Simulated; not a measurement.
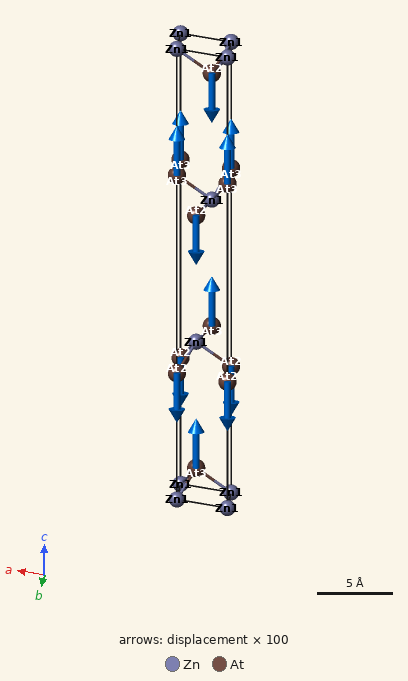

This is a relaxation of solid ZnAt$_{2}$ (built on the ZnI2-type type). The starting structure is drawn; blue arrows show the displacements (the part carried along by the change of the cell is left out), 100 times their true length.

The picture is a ball-and-stick view of the conventional cell (3 times the calculation's cell), seen from a free direction. Lengths and directions refer to the drawn axes.

Case: volume × 0.960.

These are results of DFT LDA, scalar-relativistic, plane waves, PAW, not measurements. Settings: plane-wave cutoff 600 eV; k-point mesh 6 × 6 × 6; occupations gaussian; smearing width 0.05 eV; no spin polarisation; cell relaxed at fixed volume; force threshold 0.01 eV/Å; at most 40 steps.

Atoms of which element are displaced furthest, and by how much?

Answer. Astatine: up to 0.034 Å, against 0.000 Å for zinc.

Describe the change and its energy.

Answer. The energy falls by 6.3 meV per cell of the calculation in 3 accepted moves (4 points after the start). Largest force component: 0.14 eV/Å at the start, 0.0054 eV/Å at the end. The pressure goes from 0.58 to 0.03 GPa. At 1 point the geometry stayed and the basis and grid were re-selected for the new cell (energy shift of 0.1 meV per cell of the calculation at most each time). The largest moves relative to the cell, 0.034 Å, are those of At2 and At3. At2 goes along −c. Zn stays in place. The drawn cell changes at constant volume: a = b 4.038 → 4.067 Å (+0.7 %), c 31.087 → 30.652 Å (−1.4 %). Some distances before and after: Zn1–At2 2.856 → 2.876 Å. The space group stays R-3m (No. 166).

Limits of the set-up: the cutoff lies below the recommended one.

Run time: the LDA fixed-volume relaxation behind this (3 atoms in its input) needed 44 s of wall time on 4 threads (processor not recorded). Launch command: `dft run input.yaml --threads 4 --pin off --max-ram 4096MiB --backend cpu --events-out ev --progress --plain --runs-dir out`. The program was a development build.
